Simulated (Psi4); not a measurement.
# Run report: CH6AlNO, energy and gradient calculation

- system: CH6AlNO, SMILES [CH3][Al]([NH2])[OH]
- method: PBE/cc-pVDZ, RKS (Psi4 1.11)

The geometry comes from this level: PBE0-D4/def2-TZVP.

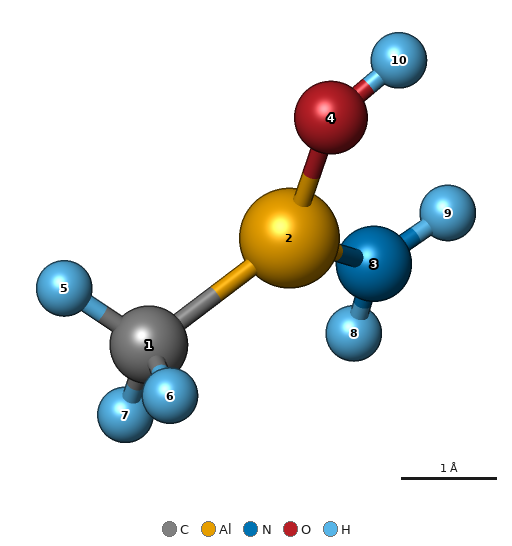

*The structure (ball-and-stick view, seen at a tilt; atoms are numbered from 1 in the order of the input). Sticks mark near contacts.*

Bond lengths as drawn: Al–C 1.94 Å, Al–N 1.77 Å, Al–O 1.70 Å, C–H 1.09 Å, H–N 1.01 Å and H–O 0.95 Å.

### Input file (ch6alno.dat)
```
memory 1600 mb

molecule {
  0 1
  C     -1.256300     1.059400    -0.079900
  Al     0.360100    -0.011800    -0.153900
  N      0.497500    -1.553400     0.706800
  O      1.665800     0.571500    -1.074400
  H     -1.627800     1.276900    -1.085300
  H     -1.064700     2.023600     0.399900
  H     -2.058000     0.565600     0.474700
  H     -0.239800    -1.950800     1.265800
  H      1.301300    -2.159000     0.719500
  H      2.504900     0.126700    -1.170100
  symmetry c1
}

set basis cc-pVDZ
set scf_type df
set guess sap

gradient("pbe")
print_variables()
```

Launched with:
```bash
psi4 -i ch6alno.dat -o ch6alno.out -n 1
```

### The program's output
```
Psi4 1.11 release

gradient() will perform analytic gradient computation.

   => Loading Basis Set <=

    Name: CC-PVDZ
    Role: ORBITAL
    Keyword: BASIS

         ---------------------------------------------------------
                                   SCF
                              RKS Reference
                        1 Threads,   1525 MiB Core
         ---------------------------------------------------------

  ==> Geometry <==

    Molecular point group: c1
    Full point group: C1

    Geometry (in Angstrom), charge = 0, multiplicity = 1:

       Center              X                  Y                   Z               Mass
    ------------   -----------------  -----------------  -----------------  -----------------
         C           -1.616945274190     1.063862146547     0.077239086434    12.000000000000
         AL          -0.000545274190    -0.007337853453     0.003239086434    26.981538530000
         N            0.136854725810    -1.548937853453     0.863939086434    14.003074004430
         O            1.305154725810     0.575962146547    -0.917260913566    15.994914619570
         H           -1.988445274190     1.281362146547    -0.928160913566     1.007825032230
         H           -1.425345274190     2.028062146547     0.557039086434     1.007825032230
         H           -2.418645274190     0.570062146547     0.631839086434     1.007825032230
         H           -0.600445274190    -1.946337853453     1.422939086434     1.007825032230
         H            0.940654725810    -2.154537853453     0.876639086434     1.007825032230
         H            2.144254725810     0.131162146547    -1.012960913566     1.007825032230

  Running in c1 symmetry.

  Rotational constants: A =      0.20665  B =      0.18084  C =      0.09819 [cm^-1]
  Rotational constants: A =   6195.34407  B =   5421.47523  C =   2943.59883 [MHz]
  Nuclear repulsion =  157.806078875420610

  Charge       = 0
  Multiplicity = 1
  Electrons    = 40
  Nalpha       = 20
  Nbeta        = 20

  ==> Algorithm <==

  SCF Algorithm Type is DF.
  DIIS enabled.
  MOM disabled.
  Fractional occupation disabled.
  Guess Type is SAP.
  Energy threshold   = 1.00e-08
  Density threshold  = 1.00e-08
  Integral threshold = 1.00e-12

  ==> Primary Basis <==

  Basis Set: CC-PVDZ
    Blend: CC-PVDZ
    Number of shells: 44
    Number of basis functions: 90
    Number of Cartesian functions: 94
    Spherical Harmonics?: true
    Max angular momentum: 2

  ==> DFT Potential <==

   => LibXC <=

    Version 7.1.2

   => Composite Functional: PBE <=

    PBE GGA Exchange-Correlation Functional

    Deriv               =              1
    GGA                 =           TRUE
    Meta                =          FALSE

    Exchange Hybrid     =          FALSE
    MP2 Hybrid          =          FALSE

   => Exchange Functionals <=

    1.0000     XC_GGA_X_PBE

   => Correlation Functionals <=

    1.0000     XC_GGA_C_PBE

   => LibXC Density Thresholds  <==

    XC_GGA_C_PBE:  1.00E-12
    XC_GGA_X_PBE:  1.00E-15

   => Molecular Quadrature <=

    Radial Scheme          =       TREUTLER
    Pruning Scheme         =           NONE
    Nuclear Scheme         =       TREUTLER

    Blocking Scheme        =         OCTREE
    BS radius alpha        =              1
    Pruning alpha          =              1
    Radial Points          =             75
    Spherical Points       =            302
    Total Points           =         216648
    Total Blocks           =           1653
    Max Points             =            255
    Max Functions          =             90
    Weights Tolerance      =       1.00E-15

   => Loading Basis Set <=

    Name: (CC-PVDZ AUX)
    Role: JKFIT
    Keyword: DF_BASIS_SCF

  ==> Integral Setup <==

  DFHelper Memory: AOs need 0.031 GiB; user supplied 0.688 GiB.
  SCF_SUBTYPE=INCORE selected. In-core MEM_DF algorithm will be used.
  Using in-core AOs.

  ==> MemDFJK: Density-Fitted J/K Matrices <==

    J tasked:                   Yes
    K tasked:                    No
    wK tasked:                   No
    Memory [MiB]:               704
    Algorithm:                 Core
    Schwarz Cutoff:           1E-12
    Mask sparsity (%):       0.2716
    Fitting Condition:        1E-10

   => Auxiliary Basis Set <=

  Basis Set: (CC-PVDZ AUX)
    Blend: CC-PVDZ-JKFIT
    Number of shells: 162
    Number of basis functions: 460
    Number of Cartesian functions: 523
    Spherical Harmonics?: true
    Max angular momentum: 3

  Cached 100.0% of DFT collocation blocks in 0.430 [GiB].

  Minimum eigenvalue in the overlap matrix is 1.5127940413E-02.
  Reciprocal condition number of the overlap matrix is 2.9334049168E-03.
    Using symmetric orthogonalization.

  ==> Pre-Iterations <==

  ==> SAP guess <==

   => Molecular Quadrature <=

    Radial Scheme          =       TREUTLER
    Pruning Scheme         =           NONE
    Nuclear Scheme         =       TREUTLER

    Blocking Scheme        =         OCTREE
    BS radius alpha        =              1
    Pruning alpha          =              1
    Radial Points          =             75
    Spherical Points       =            302
    Total Points           =         216648
    Total Blocks           =           1653
    Max Points             =            255
    Max Functions          =             90
    Weights Tolerance      =       1.00E-15

   -------------------------------------------------------
    Irrep   Nso     Nmo     Nalpha   Nbeta   Ndocc  Nsocc
   -------------------------------------------------------
     A         90      90      20      20      20       0
   -------------------------------------------------------
    Total      90      90      20      20      20       0
   -------------------------------------------------------

  ==> Iterations <==

                           Total Energy        Delta E     RMS |[F,P]|

   @DF-RKS iter   1:  -412.18298256699501   -4.12183e+02   2.07557e-02 ADIIS/DIIS
   @DF-RKS iter   2:  -409.45927625774658    2.72371e+00   2.87933e-02 ADIIS/DIIS
   @DF-RKS iter   3:  -413.80521784171049   -4.34594e+00   3.72092e-03 ADIIS/DIIS
   @DF-RKS iter   4:  -413.79720135613911    8.01649e-03   4.05621e-03 ADIIS/DIIS
   @DF-RKS iter   5:  -413.86570553647414   -6.85042e-02   2.67529e-04 ADIIS/DIIS
   @DF-RKS iter   6:  -413.86580838097353   -1.02844e-04   2.13447e-04 ADIIS/DIIS
   @DF-RKS iter   7:  -413.86594469641983   -1.36315e-04   7.92102e-05 DIIS
   @DF-RKS iter   8:  -413.86596778726459   -2.30908e-05   7.65156e-06 DIIS
   @DF-RKS iter   9:  -413.86596803304525   -2.45781e-07   1.77333e-06 DIIS
   @DF-RKS iter  10:  -413.86596804461635   -1.15711e-08   5.07252e-07 DIIS
   @DF-RKS iter  11:  -413.86596804564135   -1.02500e-09   1.07725e-07 DIIS
   @DF-RKS iter  12:  -413.86596804568973   -4.83737e-11   1.79259e-08 DIIS
   @DF-RKS iter  13:  -413.86596804569166   -1.93268e-12   3.02899e-09 DIIS
  Energy and wave function converged.

  ==> Post-Iterations <==

   Electrons on quadrature grid:
      Ntotal   =   39.9999897222 ; deviation = -1.028e-05

    Orbital Energies [Eh]
    ---------------------

    Doubly Occupied:

       1A    -55.369055     2A    -18.729509     3A    -13.957799
       4A     -9.862260     5A     -3.909639     6A     -2.516021
       7A     -2.511987     8A     -2.509521     9A     -0.867201
      10A     -0.739104    11A     -0.602135    12A     -0.431501
      13A     -0.416708    14A     -0.362157    15A     -0.337089
      16A     -0.334668    17A     -0.261615    18A     -0.252676
      19A     -0.252387    20A     -0.202461

    Virtual:

      21A     -0.007254    22A      0.008713    23A      0.047452
      24A      0.059278    25A      0.094690    26A      0.105999
      27A      0.115975    28A      0.133657    29A      0.134975
      30A      0.166744    31A      0.227091    32A      0.248660
      33A      0.279634    34A      0.299838    35A      0.313809
      36A      0.346049    37A      0.408179    38A      0.457419
      39A      0.510900    40A      0.520288    41A      0.556182
      42A      0.579576    43A      0.612322    44A      0.624918
      45A      0.630622    46A      0.670601    47A      0.703704
      48A      0.752975    49A      0.768376    50A      0.850776
      51A      0.907692    52A      0.970817    53A      1.018176
      54A      1.020454    55A      1.074456    56A      1.123127
      57A      1.206361    58A      1.240429    59A      1.277031
      60A      1.332352    61A      1.375473    62A      1.409173
      63A      1.448448    64A      1.523865    65A      1.588105
      66A      1.606181    67A      1.641477    68A      1.649881
      69A      1.690520    70A      1.757648    71A      1.886399
      72A      1.935096    73A      1.959509    74A      2.002048
      75A      2.054192    76A      2.076159    77A      2.083267
      78A      2.109308    79A      2.182273    80A      2.352241
      81A      2.375192    82A      2.391044    83A      2.413472
      84A      2.587603    85A      2.688864    86A      2.716943
      87A      2.851597    88A      2.873285    89A      2.916441
      90A      3.593833

    Final Occupation by Irrep:
              A
    DOCC [    20 ]
    NA   [    20 ]
    NB   [    20 ]

  @DF-RKS Final Energy:  -413.86596804569166

   => Energetics <=

    Nuclear Repulsion Energy =            157.8060788754206101
    One-Electron Energy =                -884.8784669146421038
    Two-Electron Energy =                 354.7970443782096481
    DFT Exchange-Correlation Energy =     -41.5906243846797707
    Empirical Dispersion Energy =           0.0000000000000000
    VV10 Nonlocal Energy =                  0.0000000000000000
    Total Energy =                       -413.8659680456916590

Computation Completed

Properties will be evaluated at   0.000000,   0.000000,   0.000000 [a0]

Properties computed using the SCF density matrix

 Multipole Moments:

 ------------------------------------------------------------------------------------
     Multipole            Electronic (a.u.)      Nuclear  (a.u.)        Total (a.u.)
 ------------------------------------------------------------------------------------

 L = 1.  Multiply by 2.5417464519 to convert [e a0] to [Debye]
 Dipole X            :          3.2933733           -3.1322418            0.1611315
 Dipole Y            :         -0.5909636           -0.0705135           -0.6614771
 Dipole Z            :         -1.1103203            1.4406581            0.3303379
 Magnitude           :                                                    0.7567288

 ------------------------------------------------------------------------------------

	total time  =          8 seconds =       0.13 minutes

         ------------------------------------------------------------
                                   SCF GRAD
         ------------------------------------------------------------

  ==> Geometry <==

    Molecular point group: c1
    Full point group: C1

    Geometry (in Angstrom), charge = 0, multiplicity = 1:

       Center              X                  Y                   Z               Mass
    ------------   -----------------  -----------------  -----------------  -----------------
         C           -1.616945274190     1.063862146547     0.077239086434    12.000000000000
         AL          -0.000545274190    -0.007337853453     0.003239086434    26.981538530000
         N            0.136854725810    -1.548937853453     0.863939086434    14.003074004430
         O            1.305154725810     0.575962146547    -0.917260913566    15.994914619570
         H           -1.988445274190     1.281362146547    -0.928160913566     1.007825032230
         H           -1.425345274190     2.028062146547     0.557039086434     1.007825032230
         H           -2.418645274190     0.570062146547     0.631839086434     1.007825032230
         H           -0.600445274190    -1.946337853453     1.422939086434     1.007825032230
         H            0.940654725810    -2.154537853453     0.876639086434     1.007825032230
         H            2.144254725810     0.131162146547    -1.012960913566     1.007825032230

  Nuclear repulsion =  157.806078875420610

  ==> Basis Set <==

  Basis Set: CC-PVDZ
    Blend: CC-PVDZ
    Number of shells: 44
    Number of basis functions: 90
    Number of Cartesian functions: 94
    Spherical Harmonics?: true
    Max angular momentum: 2

  ==> DFJKGrad: Density-Fitted SCF Gradients <==

    Gradient:                    1
    J tasked:                  Yes
    K tasked:                   No
    wK tasked:                  No
    Integrals threads:           1
    Memory [MiB]:             1144
    Schwarz Cutoff:          1E-12
    Fitting Condition:       1E-10

   => Auxiliary Basis Set <=

  Basis Set: (CC-PVDZ AUX)
    Blend: CC-PVDZ-JKFIT
    Number of shells: 162
    Number of basis functions: 460
    Number of Cartesian functions: 523
    Spherical Harmonics?: true
    Max angular momentum: 3

  ==> DFT Potential <==

   => LibXC <=

    Version 7.1.2

   => Composite Functional: PBE <=

    PBE GGA Exchange-Correlation Functional

    Deriv               =              1
    GGA                 =           TRUE
    Meta                =          FALSE

    Exchange Hybrid     =          FALSE
    MP2 Hybrid          =          FALSE

   => Exchange Functionals <=

    1.0000     XC_GGA_X_PBE

   => Correlation Functionals <=

    1.0000     XC_GGA_C_PBE

   => LibXC Density Thresholds  <==

    XC_GGA_C_PBE:  1.00E-12
    XC_GGA_X_PBE:  1.00E-15

   => Molecular Quadrature <=

    Radial Scheme          =       TREUTLER
    Pruning Scheme         =           NONE
    Nuclear Scheme         =       TREUTLER

    Blocking Scheme        =         OCTREE
    BS radius alpha        =              1
    Pruning alpha          =              1
    Radial Points          =             75
    Spherical Points       =            302
    Total Points           =         216648
    Total Blocks           =           1653
    Max Points             =            255
    Max Functions          =             90
    Weights Tolerance      =       1.00E-15

  -Total Gradient:
     Atom            X                  Y                   Z
    ------   -----------------  -----------------  -----------------
       1       -0.003745377671     0.002665756690     0.000290272852
       2        0.013790984840    -0.000022556714    -0.006157859543
       3        0.000157696929    -0.001718028806     0.000996720479
       4       -0.003936989167    -0.016722438490     0.011802836501
       5        0.003527501335    -0.001967724607     0.009904326552
       6       -0.002163015621    -0.009402146375    -0.004767639377
       7        0.007784440454     0.004792099005    -0.005374642388
       8        0.010010928361     0.005913244356    -0.007886453831
       9       -0.010978415396     0.008933270829    -0.000557427500
      10       -0.014176837028     0.007435634957     0.001686286934

	total time  =          2 seconds =       0.03 minutes

  Variable Map:
  ----------------------------------------------------------------------------
  "CURRENT ENERGY"              =>    -413.865968045692
  "CURRENT REFERENCE ENERGY"    =>    -413.865968045692
  "DD SOLVATION ENERGY"         =>       0.000000000000
  "DFT FUNCTIONAL TOTAL ENERGY" =>    -413.865968045692
  "DFT TOTAL ENERGY"            =>    -413.865968045692
  "DFT VV10 ENERGY"             =>       0.000000000000
  "DFT XC ENERGY"               =>     -41.590624384680
  "GRID ELECTRONS ALPHA"        =>      19.999994861103
  "GRID ELECTRONS BETA"         =>      19.999994861103
  "GRID ELECTRONS TOTAL"        =>      39.999989722206
  "NUCLEAR REPULSION ENERGY"    =>     157.806078875421
  "ONE-ELECTRON ENERGY"         =>    -884.878466914642
  "PCM POLARIZATION ENERGY"     =>       0.000000000000
  "PE ENERGY"                   =>       0.000000000000
  "SCF ITERATION ENERGY"        =>    -413.865968045692
  "SCF ITERATIONS"              =>      13.000000000000
  "SCF TOTAL ENERGY"            =>    -413.865968045692
  "TWO-ELECTRON ENERGY"         =>     354.797044378210
  "XC GRID RADIAL POINTS"       =>      75.000000000000
  "XC GRID SPHERICAL POINTS"    =>     302.000000000000
  "XC GRID TOTAL POINTS"        =>  216648.000000000000

  Array Variable Map:
  ----------------------------------------------------------------------------
  "CURRENT DIPOLE"              =>       0.161131522896 ... 0.330337884111 1 by 3
  "CURRENT GRADIENT"            =>      -0.003745377671 ... 0.001686286934 10 by 3
  "DFT TOTAL GRADIENT"          =>      -0.003745377671 ... 0.001686286934 10 by 3
  "SCF DIPOLE"                  =>       0.161131522896 ... 0.330337884111 1 by 3
  "SCF TOTAL ENERGIES"          =>    -412.182982566995 ... -413.865968045692 1 by 13
  "SCF TOTAL GRADIENT"          =>      -0.003745377671 ... 0.001686286934 10 by 3

    Psi4 run time: 0:00:10.65
```

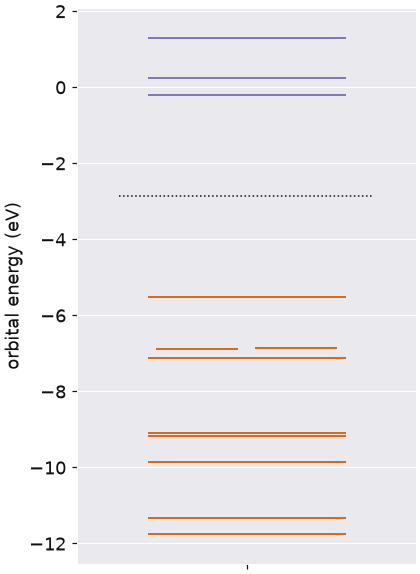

*Orbital energies near the frontier; the dotted line parts filled from empty levels, and levels within 0.02 eV of each other stand side by side.*

Highest filled −5.51 eV, lowest empty −0.20 eV, 5.31 eV apart.

### Summary

```csv
quantity,value
outcome,converged
total energy,−413.865968 hartree
basis functions,90
largest force,1.072 eV/Å
HOMO,−5.51 eV
LUMO,−0.20 eV
dipole moment,1.92 D
hardware,"1 thread of AMD EPYC (Zen 3), 24 GiB of memory available, shared host"
wall time,12 s
peak memory,0.7 GiB
```
